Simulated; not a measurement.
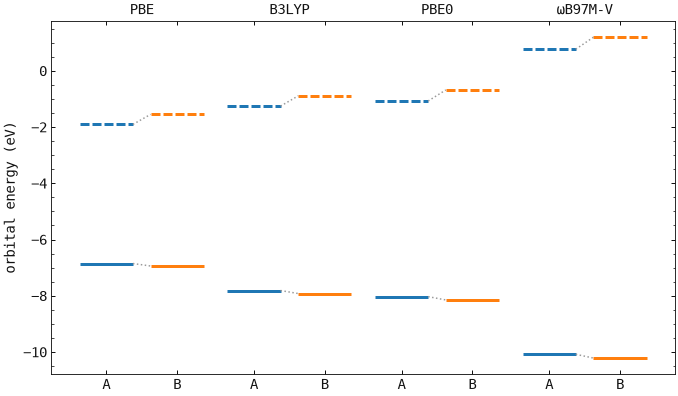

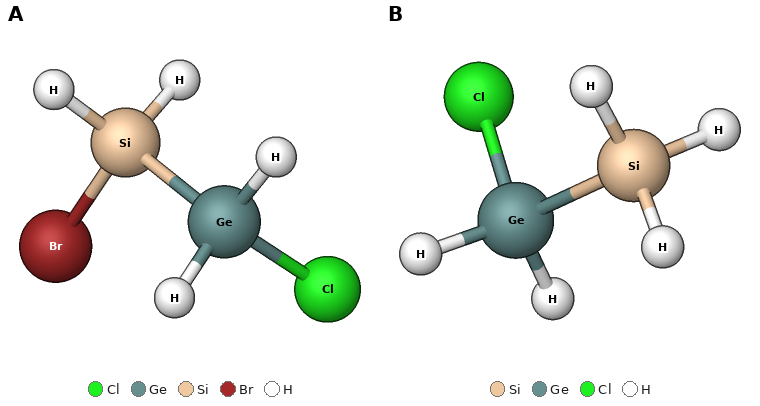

One change: A, GeSiH₄BrCl (SMILES [Cl][GeH2][SiH2]Br), becomes B, GeSiH₅Cl (SMILES [SiH3][GeH2][Cl]). Br on Si is replaced by H. HOMO (solid) and LUMO (dashed) computed in def2-TZVPP at PBE0-D4/def2-TZVP geometries, both minima by their frequencies, gas phase. Empty levels above zero depend strongly on the basis.

**What does the change do to HOMO and LUMO?**

PBE: the HOMO falls by 0.09 eV, the LUMO rises by 0.36 eV, and the separation goes from 4.95 to 5.39 eV. B3LYP: the HOMO falls by 0.11 eV, the LUMO rises by 0.37 eV, and the separation goes from 6.56 to 7.03 eV. PBE0: the HOMO falls by 0.12 eV, the LUMO rises by 0.39 eV, and the separation goes from 6.96 to 7.47 eV. ωB97M-V: the HOMO falls by 0.14 eV, the LUMO rises by 0.43 eV, and the separation goes from 10.85 to 11.41 eV.

**Do the functionals agree on the effect?**

They agree on the direction for both levels; the HOMO shift lies between −0.14 and −0.09 eV and the LUMO shift between 0.36 and 0.43 eV, while the separations themselves differ by up to 6.0 eV between functionals.

Known limits of this run: one conformer of each flexible molecule.
